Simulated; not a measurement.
# Molecular dynamics, with input and output: SiN₂H₇Br (part 1 of 3)

- system: SiN₂H₇Br
- method: RKS BHLYP-D4/def2-SVP

It belongs to a series of runs on one base structure; here: dynamics from the highest image of the converged band. Figures and captions count atoms from 1; the log counts them from 0 in places.

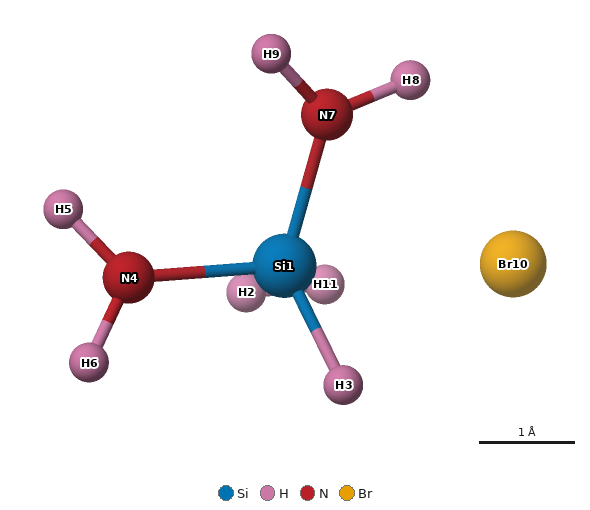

The structure as given in the input (ball-and-stick view, seen at a tilt; atoms are numbered from 1 in the order of the input). Bond lengths as drawn: H–H 0.84 Å, H–N 1.01 Å, H–Si 1.45 Å and N–Si 1.67 to 1.70 Å.

### Input
```yaml
crystal:
  periodic: [false, false, false]
  atoms:
    - { symbol: Si, position_ang: [0.040821, -0.169588, -0.193241] }
    - { symbol: H, position_ang: [-0.184259, 0.116102, 1.567127] }
    - { symbol: H, position_ang: [1.453518, 0.116639, -0.384357] }
    - { symbol: "N", position_ang: [-0.788539, 1.267922, -0.567693] }
    - { symbol: H, position_ang: [-1.787563, 1.380761, -0.531339] }
    - { symbol: H, position_ang: [-0.3066, 2.150301, -0.604968] }
    - { symbol: "N", position_ang: [-0.919314, -1.431927, -0.72846] }
    - { symbol: H, position_ang: [-0.722025, -2.386841, -0.481824] }
    - { symbol: H, position_ang: [-1.718229, -1.279172, -1.319657] }
    - { symbol: Br, position_ang: [1.275527, -2.29555, 1.319329] }
    - { symbol: H, position_ang: [0.229564, -0.609247, 1.648583] }
basis:
  gaussian: { orbitals: def2-SVP }
hamiltonian:
  xc: { name: BHLYP }
  dispersion: d4
md:
  timestep: 0.5
  n_steps: 200
  ensemble: nve
  temperature: 300.0
  initial_velocities: maxwell_boltzmann
  seed: 8323
```

Run on 4 threads of Arm Neoverse V1, 24 GiB of memory available, shared host.

Command:
```bash
dft run input.yaml --threads 4 --pin off --max-ram 5120MiB --backend cpu --events-out ev --progress --plain --runs-dir out
```

### What the program printed
```
Engine: dft, aarch64-unknown-linux-gnu
Functional definition: BHLYP
  parameter a = 0.5
  exchange = (1 - a)*b88_x + a*exact_x
  correlation = lyp_c
1204 factors; integrals over basis functions are off by at most 5.6e-4 eV
mean field evaluation 1: about -80996.3047 eV, gradient 5.7e1 eV
mean field evaluation 2: about -80995.8409 eV, gradient 5.8e1 eV
mean field evaluation 4: about -81002.8184 eV, gradient 1.2e0 eV
mean field evaluation 8: about -81002.8441 eV, gradient 1.7e-2 eV
mean field -81002.84407521 eV, -2976.7996140641 hartree, gradient 6.6e-5 eV, S^2 0.000000; 0 other end points of the search recorded, 0 dependent functions left out
the calculation of the forces begins
reference -81002.84424888 eV, -2976.7996204464 hartree; 35, 35 occupied and 78, 78 virtual orbitals, 1204 factors
md step     0: t =     0.00 fs  T =   300.0 K  F+E_penalty+E_count = -81003.14362958 eV  E_kin = 0.349002 eV  conserved = -81002.79462758 eV  (24 SCF iters)
these checks for a lower state are left out or cut short: starts, cluster_reference, orbital_swaps, neighbouring_geometries, increment
1204 factors; integrals over basis functions are off by at most 5.7e-4 eV
mean field evaluation 16: about -81002.8028 eV, gradient 1.3e0 eV
mean field -81002.83113598 eV, -2976.7991385564 hartree, gradient 9.7e-6 eV, S^2 0.000000; 0 other end points of the search recorded, 0 dependent functions left out
the calculation of the forces begins
reference -81002.83130947 eV, -2976.7991449318 hartree; 35, 35 occupied and 78, 78 virtual orbitals, 1204 factors
md step     1: t =     0.50 fs  T =   288.9 K  F+E_penalty+E_count = -81003.13041008 eV  E_kin = 0.336145 eV  conserved = -81002.79426543 eV  (30 SCF iters, 3 dispersion substeps)
[... from here on the SCF iterations and repeated set-up lines of each step are left out, up to the last step ...]
md step     2: t =     1.00 fs  T =   261.4 K  F+E_penalty+E_count = -81003.09751529 eV  E_kin = 0.304083 eV  conserved = -81002.79343186 eV  (31 SCF iters, 3 dispersion substeps)
md step     3: t =     1.50 fs  T =   228.0 K  F+E_penalty+E_count = -81003.05778064 eV  E_kin = 0.265293 eV  conserved = -81002.79248752 eV  (31 SCF iters, 3 dispersion substeps)
md step     4: t =     2.00 fs  T =   201.1 K  F+E_penalty+E_count = -81003.02579423 eV  E_kin = 0.233957 eV  conserved = -81002.79183759 eV  (31 SCF iters, 3 dispersion substeps)
md step     5: t =     2.50 fs  T =   189.0 K  F+E_penalty+E_count = -81003.01161397 eV  E_kin = 0.219855 eV  conserved = -81002.79175874 eV  (25 SCF iters, 3 dispersion substeps)
md step     6: t =     3.00 fs  T =   192.8 K  F+E_penalty+E_count = -81003.01651921 eV  E_kin = 0.224260 eV  conserved = -81002.79225902 eV  (25 SCF iters, 3 dispersion substeps)
md step     7: t =     3.50 fs  T =   206.1 K  F+E_penalty+E_count = -81003.03286232 eV  E_kin = 0.239778 eV  conserved = -81002.79308385 eV  (30 SCF iters, 3 dispersion substeps)
md step     8: t =     4.00 fs  T =   218.4 K  F+E_penalty+E_count = -81003.04795029 eV  E_kin = 0.254090 eV  conserved = -81002.79386071 eV  (30 SCF iters, 3 dispersion substeps)
md step     9: t =     4.50 fs  T =   219.7 K  F+E_penalty+E_count = -81003.04982909 eV  E_kin = 0.255569 eV  conserved = -81002.79426049 eV  (30 SCF iters, 3 dispersion substeps)
md step    10: t =     5.00 fs  T =   204.9 K  F+E_penalty+E_count = -81003.03250007 eV  E_kin = 0.238405 eV  conserved = -81002.79409474 eV  (29 SCF iters, 3 dispersion substeps)
md step    11: t =     5.50 fs  T =   176.6 K  F+E_penalty+E_count = -81002.99887508 eV  E_kin = 0.205484 eV  conserved = -81002.79339107 eV  (30 SCF iters, 3 dispersion substeps)
md step    12: t =     6.00 fs  T =   144.2 K  F+E_penalty+E_count = -81002.96018556 eV  E_kin = 0.167735 eV  conserved = -81002.79245087 eV  (31 SCF iters, 3 dispersion substeps)
md step    13: t =     6.50 fs  T =   119.8 K  F+E_penalty+E_count = -81002.93109009 eV  E_kin = 0.139322 eV  conserved = -81002.79176797 eV  (25 SCF iters, 3 dispersion substeps)
md step    14: t =     7.00 fs  T =   112.0 K  F+E_penalty+E_count = -81002.92199822 eV  E_kin = 0.130262 eV  conserved = -81002.79173662 eV  (25 SCF iters, 3 dispersion substeps)
md step    15: t =     7.50 fs  T =   121.1 K  F+E_penalty+E_count = -81002.93317611 eV  E_kin = 0.140829 eV  conserved = -81002.79234716 eV  (25 SCF iters, 3 dispersion substeps)
md step    16: t =     8.00 fs  T =   139.1 K  F+E_penalty+E_count = -81002.95502282 eV  E_kin = 0.161835 eV  conserved = -81002.79318813 eV  (25 SCF iters, 3 dispersion substeps)
md step    17: t =     8.50 fs  T =   155.2 K  F+E_penalty+E_count = -81002.97431646 eV  E_kin = 0.180549 eV  conserved = -81002.79376756 eV  (26 SCF iters, 3 dispersion substeps)
md step    18: t =     9.00 fs  T =   161.5 K  F+E_penalty+E_count = -81002.98173830 eV  E_kin = 0.187902 eV  conserved = -81002.79383617 eV  (31 SCF iters, 3 dispersion substeps)
md step    19: t =     9.50 fs  T =   156.8 K  F+E_penalty+E_count = -81002.97585942 eV  E_kin = 0.182387 eV  conserved = -81002.79347228 eV  (31 SCF iters, 3 dispersion substeps)
md step    20: t =    10.00 fs  T =   145.4 K  F+E_penalty+E_count = -81002.96207844 eV  E_kin = 0.169122 eV  conserved = -81002.79295648 eV  (30 SCF iters, 3 dispersion substeps)
md step    21: t =    10.50 fs  T =   133.8 K  F+E_penalty+E_count = -81002.94828794 eV  E_kin = 0.155711 eV  conserved = -81002.79257646 eV  (30 SCF iters, 3 dispersion substeps)
md step    22: t =    11.00 fs  T =   127.2 K  F+E_penalty+E_count = -81002.94040862 eV  E_kin = 0.147928 eV  conserved = -81002.79248070 eV  (26 SCF iters, 3 dispersion substeps)
md step    23: t =    11.50 fs  T =   126.8 K  F+E_penalty+E_count = -81002.94010308 eV  E_kin = 0.147462 eV  conserved = -81002.79264081 eV  (25 SCF iters, 3 dispersion substeps)
md step    24: t =    12.00 fs  T =   130.9 K  F+E_penalty+E_count = -81002.94514424 eV  E_kin = 0.152230 eV  conserved = -81002.79291418 eV  (26 SCF iters, 3 dispersion substeps)
md step    25: t =    12.50 fs  T =   136.1 K  F+E_penalty+E_count = -81002.95147181 eV  E_kin = 0.158310 eV  conserved = -81002.79316133 eV  (30 SCF iters, 3 dispersion substeps)
md step    26: t =    13.00 fs  T =   139.2 K  F+E_penalty+E_count = -81002.95529304 eV  E_kin = 0.161971 eV  conserved = -81002.79332241 eV  (30 SCF iters, 3 dispersion substeps)
md step    27: t =    13.50 fs  T =   138.2 K  F+E_penalty+E_count = -81002.95414209 eV  E_kin = 0.160759 eV  conserved = -81002.79338332 eV  (31 SCF iters, 3 dispersion substeps)
md step    28: t =    14.00 fs  T =   132.4 K  F+E_penalty+E_count = -81002.94730037 eV  E_kin = 0.154007 eV  conserved = -81002.79329329 eV  (30 SCF iters, 3 dispersion substeps)
md step    29: t =    14.50 fs  T =   123.4 K  F+E_penalty+E_count = -81002.93655213 eV  E_kin = 0.143553 eV  conserved = -81002.79299892 eV  (31 SCF iters, 3 dispersion substeps)
md step    30: t =    15.00 fs  T =   115.3 K  F+E_penalty+E_count = -81002.92671213 eV  E_kin = 0.134118 eV  conserved = -81002.79259460 eV  (26 SCF iters, 3 dispersion substeps)
md step    31: t =    15.50 fs  T =   113.1 K  F+E_penalty+E_count = -81002.92396119 eV  E_kin = 0.131605 eV  conserved = -81002.79235585 eV  (26 SCF iters, 3 dispersion substeps)
md step    32: t =    16.00 fs  T =   119.7 K  F+E_penalty+E_count = -81002.93176893 eV  E_kin = 0.139249 eV  conserved = -81002.79252031 eV  (26 SCF iters, 3 dispersion substeps)
md step    33: t =    16.50 fs  T =   132.8 K  F+E_penalty+E_count = -81002.94755735 eV  E_kin = 0.154516 eV  conserved = -81002.79304156 eV  (25 SCF iters, 3 dispersion substeps)
md step    34: t =    17.00 fs  T =   146.0 K  F+E_penalty+E_count = -81002.96345212 eV  E_kin = 0.169849 eV  conserved = -81002.79360348 eV  (30 SCF iters, 3 dispersion substeps)
md step    35: t =    17.50 fs  T =   152.1 K  F+E_penalty+E_count = -81002.97076032 eV  E_kin = 0.176898 eV  conserved = -81002.79386187 eV  (31 SCF iters, 3 dispersion substeps)
md step    36: t =    18.00 fs  T =   147.3 K  F+E_penalty+E_count = -81002.96502046 eV  E_kin = 0.171356 eV  conserved = -81002.79366496 eV  (26 SCF iters, 3 dispersion substeps)
md step    37: t =    18.50 fs  T =   133.7 K  F+E_penalty+E_count = -81002.94866311 eV  E_kin = 0.155539 eV  conserved = -81002.79312374 eV  (30 SCF iters, 3 dispersion substeps)
md step    38: t =    19.00 fs  T =   117.9 K  F+E_penalty+E_count = -81002.92969033 eV  E_kin = 0.137176 eV  conserved = -81002.79251474 eV  (25 SCF iters, 3 dispersion substeps)
md step    39: t =    19.50 fs  T =   107.7 K  F+E_penalty+E_count = -81002.91743897 eV  E_kin = 0.125325 eV  conserved = -81002.79211379 eV  (25 SCF iters, 3 dispersion substeps)
md step    40: t =    20.00 fs  T =   108.4 K  F+E_penalty+E_count = -81002.91822004 eV  E_kin = 0.126145 eV  conserved = -81002.79207484 eV  (24 SCF iters, 3 dispersion substeps)
md step    41: t =    20.50 fs  T =   120.8 K  F+E_penalty+E_count = -81002.93291916 eV  E_kin = 0.140520 eV  conserved = -81002.79239897 eV  (25 SCF iters, 3 dispersion substeps)
md step    42: t =    21.00 fs  T =   140.9 K  F+E_penalty+E_count = -81002.95691561 eV  E_kin = 0.163934 eV  conserved = -81002.79298133 eV  (25 SCF iters, 3 dispersion substeps)
md step    43: t =    21.50 fs  T =   161.4 K  F+E_penalty+E_count = -81002.98142286 eV  E_kin = 0.187770 eV  conserved = -81002.79365238 eV  (30 SCF iters, 3 dispersion substeps)
md step    44: t =    22.00 fs  T =   173.5 K  F+E_penalty+E_count = -81002.99599163 eV  E_kin = 0.201807 eV  conserved = -81002.79418448 eV  (31 SCF iters, 3 dispersion substeps)
md step    45: t =    22.50 fs  T =   170.3 K  F+E_penalty+E_count = -81002.99240519 eV  E_kin = 0.198073 eV  conserved = -81002.79433238 eV  (30 SCF iters, 3 dispersion substeps)
md step    46: t =    23.00 fs  T =   150.3 K  F+E_penalty+E_count = -81002.96877979 eV  E_kin = 0.174850 eV  conserved = -81002.79392936 eV  (30 SCF iters, 3 dispersion substeps)
md step    47: t =    23.50 fs  T =   119.4 K  F+E_penalty+E_count = -81002.93195689 eV  E_kin = 0.138922 eV  conserved = -81002.79303510 eV  (31 SCF iters, 3 dispersion substeps)
md step    48: t =    24.00 fs  T =    89.5 K  F+E_penalty+E_count = -81002.89616464 eV  E_kin = 0.104126 eV  conserved = -81002.79203821 eV  (25 SCF iters, 3 dispersion substeps)
md step    49: t =    24.50 fs  T =    73.3 K  F+E_penalty+E_count = -81002.87681735 eV  E_kin = 0.085299 eV  conserved = -81002.79151817 eV  (24 SCF iters, 3 dispersion substeps)
md step    50: t =    25.00 fs  T =    77.3 K  F+E_penalty+E_count = -81002.88180052 eV  E_kin = 0.089967 eV  conserved = -81002.79183368 eV  (24 SCF iters, 3 dispersion substeps)
md step    51: t =    25.50 fs  T =    97.5 K  F+E_penalty+E_count = -81002.90625527 eV  E_kin = 0.113465 eV  conserved = -81002.79279008 eV  (24 SCF iters, 3 dispersion substeps)
md step    52: t =    26.00 fs  T =   121.8 K  F+E_penalty+E_count = -81002.93551320 eV  E_kin = 0.141739 eV  conserved = -81002.79377410 eV  (30 SCF iters, 3 dispersion substeps)
md step    53: t =    26.50 fs  T =   137.5 K  F+E_penalty+E_count = -81002.95421713 eV  E_kin = 0.159987 eV  conserved = -81002.79423033 eV  (30 SCF iters, 3 dispersion substeps)
md step    54: t =    27.00 fs  T =   138.2 K  F+E_penalty+E_count = -81002.95478073 eV  E_kin = 0.160777 eV  conserved = -81002.79400354 eV  (30 SCF iters, 3 dispersion substeps)
md step    55: t =    27.50 fs  T =   126.1 K  F+E_penalty+E_count = -81002.94002997 eV  E_kin = 0.146703 eV  conserved = -81002.79332704 eV  (26 SCF iters, 3 dispersion substeps)
md step    56: t =    28.00 fs  T =   109.4 K  F+E_penalty+E_count = -81002.91991667 eV  E_kin = 0.127320 eV  conserved = -81002.79259699 eV  (31 SCF iters, 3 dispersion substeps)
md step    57: t =    28.50 fs  T =    97.4 K  F+E_penalty+E_count = -81002.90550738 eV  E_kin = 0.113367 eV  conserved = -81002.79214020 eV  (26 SCF iters, 3 dispersion substeps)
md step    58: t =    29.00 fs  T =    96.0 K  F+E_penalty+E_count = -81002.90381359 eV  E_kin = 0.111729 eV  conserved = -81002.79208455 eV  (25 SCF iters, 3 dispersion substeps)
md step    59: t =    29.50 fs  T =   106.0 K  F+E_penalty+E_count = -81002.91565630 eV  E_kin = 0.123292 eV  conserved = -81002.79236464 eV  (25 SCF iters, 3 dispersion substeps)
md step    60: t =    30.00 fs  T =   123.6 K  F+E_penalty+E_count = -81002.93663795 eV  E_kin = 0.143824 eV  conserved = -81002.79281431 eV  (26 SCF iters, 3 dispersion substeps)
md step    61: t =    30.50 fs  T =   143.1 K  F+E_penalty+E_count = -81002.95976054 eV  E_kin = 0.166504 eV  conserved = -81002.79325664 eV  (30 SCF iters, 3 dispersion substeps)
md step    62: t =    31.00 fs  T =   158.8 K  F+E_penalty+E_count = -81002.97825926 eV  E_kin = 0.184718 eV  conserved = -81002.79354092 eV  (31 SCF iters, 3 dispersion substeps)
md step    63: t =    31.50 fs  T =   167.1 K  F+E_penalty+E_count = -81002.98799580 eV  E_kin = 0.194435 eV  conserved = -81002.79356090 eV  (31 SCF iters, 3 dispersion substeps)
md step    64: t =    32.00 fs  T =   168.3 K  F+E_penalty+E_count = -81002.98903662 eV  E_kin = 0.195739 eV  conserved = -81002.79329781 eV  (30 SCF iters, 3 dispersion substeps)
md step    65: t =    32.50 fs  T =   165.8 K  F+E_penalty+E_count = -81002.98575628 eV  E_kin = 0.192879 eV  conserved = -81002.79287705 eV  (31 SCF iters, 3 dispersion substeps)
md step    66: t =    33.00 fs  T =   165.2 K  F+E_penalty+E_count = -81002.98475971 eV  E_kin = 0.192205 eV  conserved = -81002.79255438 eV  (30 SCF iters, 3 dispersion substeps)
md step    67: t =    33.50 fs  T =   170.6 K  F+E_penalty+E_count = -81002.99099208 eV  E_kin = 0.198428 eV  conserved = -81002.79256439 eV  (24 SCF iters, 3 dispersion substeps)
md step    68: t =    34.00 fs  T =   181.7 K  F+E_penalty+E_count = -81003.00429808 eV  E_kin = 0.211380 eV  conserved = -81002.79291769 eV  (30 SCF iters, 3 dispersion substeps)
md step    69: t =    34.50 fs  T =   194.2 K  F+E_penalty+E_count = -81003.01930611 eV  E_kin = 0.225944 eV  conserved = -81002.79336243 eV  (30 SCF iters, 3 dispersion substeps)
md step    70: t =    35.00 fs  T =   202.5 K  F+E_penalty+E_count = -81003.02915457 eV  E_kin = 0.235570 eV  conserved = -81002.79358449 eV  (31 SCF iters, 3 dispersion substeps)
md step    71: t =    35.50 fs  T =   203.5 K  F+E_penalty+E_count = -81003.03019112 eV  E_kin = 0.236740 eV  conserved = -81002.79345135 eV  (30 SCF iters, 3 dispersion substeps)
md step    72: t =    36.00 fs  T =   198.6 K  F+E_penalty+E_count = -81003.02409284 eV  E_kin = 0.231021 eV  conserved = -81002.79307189 eV  (30 SCF iters, 3 dispersion substeps)
md step    73: t =    36.50 fs  T =   192.3 K  F+E_penalty+E_count = -81003.01639357 eV  E_kin = 0.223723 eV  conserved = -81002.79267071 eV  (26 SCF iters, 3 dispersion substeps)
md step    74: t =    37.00 fs  T =   189.7 K  F+E_penalty+E_count = -81003.01312246 eV  E_kin = 0.220686 eV  conserved = -81002.79243654 eV  (30 SCF iters, 3 dispersion substeps)
md step    75: t =    37.50 fs  T =   193.8 K  F+E_penalty+E_count = -81003.01784835 eV  E_kin = 0.225405 eV  conserved = -81002.79244291 eV  (30 SCF iters, 3 dispersion substeps)
md step    76: t =    38.00 fs  T =   204.4 K  F+E_penalty+E_count = -81003.03043035 eV  E_kin = 0.237780 eV  conserved = -81002.79265040 eV  (29 SCF iters, 3 dispersion substeps)
md step    77: t =    38.50 fs  T =   218.8 K  F+E_penalty+E_count = -81003.04754333 eV  E_kin = 0.254586 eV  conserved = -81002.79295686 eV  (29 SCF iters, 3 dispersion substeps)
md step    78: t =    39.00 fs  T =   233.0 K  F+E_penalty+E_count = -81003.06425974 eV  E_kin = 0.271007 eV  conserved = -81002.79325316 eV  (28 SCF iters, 3 dispersion substeps)
md step    79: t =    39.50 fs  T =   242.7 K  F+E_penalty+E_count = -81003.07582055 eV  E_kin = 0.282372 eV  conserved = -81002.79344850 eV  (29 SCF iters, 3 dispersion substeps)
md step    80: t =    40.00 fs  T =   245.6 K  F+E_penalty+E_count = -81003.07914900 eV  E_kin = 0.285684 eV  conserved = -81002.79346520 eV  (29 SCF iters, 3 dispersion substeps)
md step    81: t =    40.50 fs  T =   241.4 K  F+E_penalty+E_count = -81003.07410458 eV  E_kin = 0.280858 eV  conserved = -81002.79324699 eV  (29 SCF iters, 3 dispersion substeps)
md step    82: t =    41.00 fs  T =   233.4 K  F+E_penalty+E_count = -81003.06429226 eV  E_kin = 0.271480 eV  conserved = -81002.79281264 eV  (29 SCF iters, 3 dispersion substeps)
md step    83: t =    41.50 fs  T =   227.2 K  F+E_penalty+E_count = -81003.05661038 eV  E_kin = 0.264292 eV  conserved = -81002.79231818 eV  (30 SCF iters, 3 dispersion substeps)
md step    84: t =    42.00 fs  T =   229.2 K  F+E_penalty+E_count = -81003.05870645 eV  E_kin = 0.266676 eV  conserved = -81002.79203094 eV  (30 SCF iters, 3 dispersion substeps)
md step    85: t =    42.50 fs  T =   243.0 K  F+E_penalty+E_count = -81003.07489215 eV  E_kin = 0.282728 eV  conserved = -81002.79216451 eV  (28 SCF iters, 3 dispersion substeps)
```

The BHLYP-D4/def2-SVP dynamics run behind this (11 atoms in its input) needed 6.1 min (wall time) on 4 threads of Arm Neoverse V1. The machine was shared, so the time is rough. The program was a development build.
